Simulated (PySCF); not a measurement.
```xyz
21
charge 0, multiplicity 1
C    -2.1232   -0.5910   -1.7425
C    -1.8169   -0.4455   -0.4601
C    -2.6394    0.3878    0.4771
P    -0.4794   -1.4436    0.3133
C     0.9411   -1.0274   -0.8417
C     1.1917    0.3094   -0.1249
Si    3.0010    0.8627    0.0458
C     0.4745   -0.0758    1.1790
H    -1.5489   -1.2225   -2.4004
H    -2.9614   -0.0787   -2.1891
H    -3.6225    0.5893    0.0562
H    -2.1508    1.3432    0.6706
H    -2.7592   -0.1266    1.4307
H     1.7520   -1.7418   -0.6869
H     0.7173   -0.9737   -1.9055
H     0.6060    1.0842   -0.6294
H     3.0422    2.0702    0.8724
H     3.7568   -0.2091    0.6982
H     3.5524    1.1262   -1.2838
H    -0.0962    0.7056    1.6772
H     1.1539   -0.5260    1.9057
```

Work out the structure from the coordinates.

Formula C6H13PSi. Its SMILES string is `C=C(C)P1CC([SiH3])C1`. Independent rings (smallest set): 1 of 4 members. Among its groups: alkene, Si–H bond. This geometry has C1 symmetry. Coordination, clear cases only: 2 C trigonal planar; 1 C tetrahedral; 1 P trigonal pyramidal; 1 Si tetrahedral.

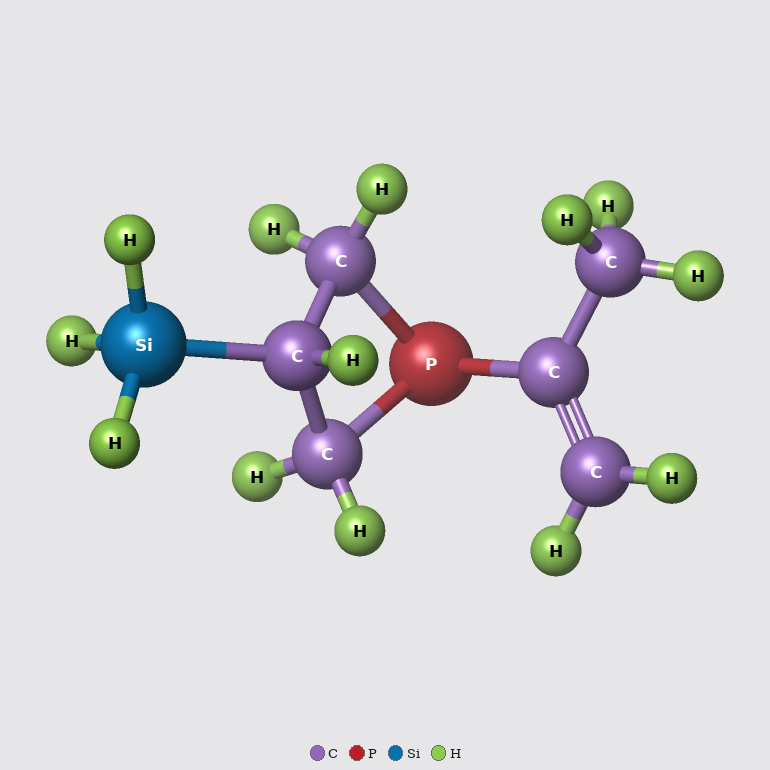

(Drawn from a calculation with PySCF.)

Run time: the PBE0/pcSseg-1 NMR shielding run behind this (21 atoms in its input) took 55 s of wall time on one thread of Arm Neoverse V1, with a peak memory of 0.93 GiB. The host was shared with other jobs.
